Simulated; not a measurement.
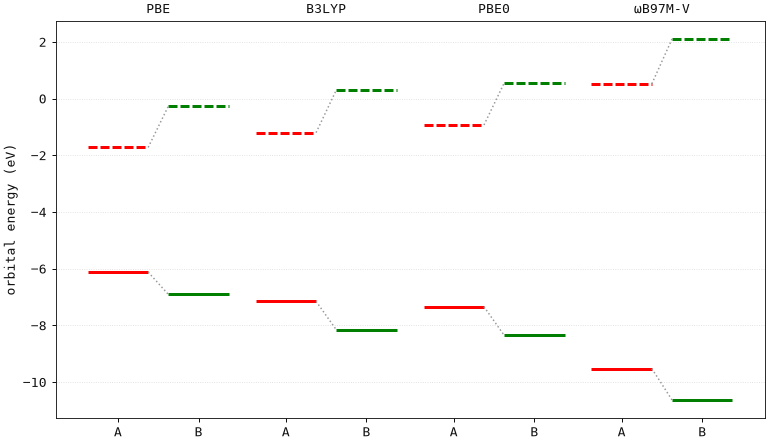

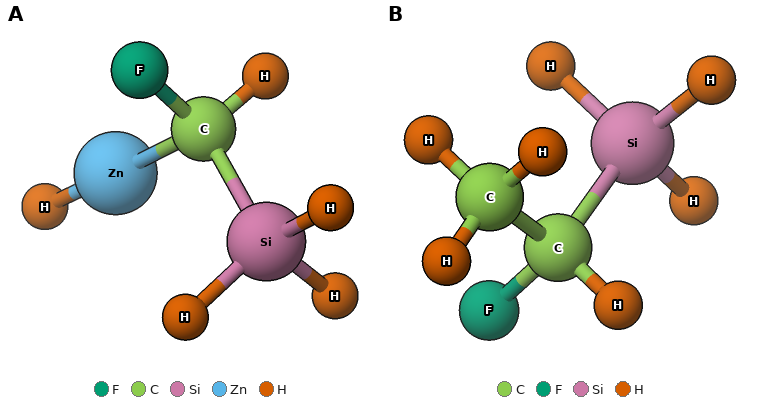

One change: A, CH₅FSiZn (SMILES F[C@@H]([SiH3])[ZnH]), becomes B, C₂H₇FSi (SMILES C[C@@H](F)[SiH3]). ZnH on C is replaced by CH₃. HOMO (solid) and LUMO (dashed) computed in def2-TZVPP at PBE0-D4/def2-TZVP geometries, both minima by their frequencies, gas phase. Empty levels above zero depend strongly on the basis.

What does the change do to HOMO and LUMO?

PBE: the HOMO falls by 0.78 eV, the LUMO rises by 1.45 eV, and the separation goes from 4.40 to 6.64 eV. B3LYP: the HOMO falls by 1.00 eV, the LUMO rises by 1.50 eV, and the separation goes from 5.95 to 8.45 eV. PBE0: the HOMO falls by 1.01 eV, the LUMO rises by 1.48 eV, and the separation goes from 6.41 to 8.89 eV. ωB97M-V: the HOMO falls by 1.10 eV, the LUMO rises by 1.58 eV, and the separation goes from 10.05 to 12.73 eV.

Do the functionals agree on the effect?

They agree on the direction for both levels; the HOMO shift lies between −1.10 and −0.78 eV and the LUMO shift between 1.45 and 1.58 eV, while the separations themselves differ by up to 6.1 eV between functionals.
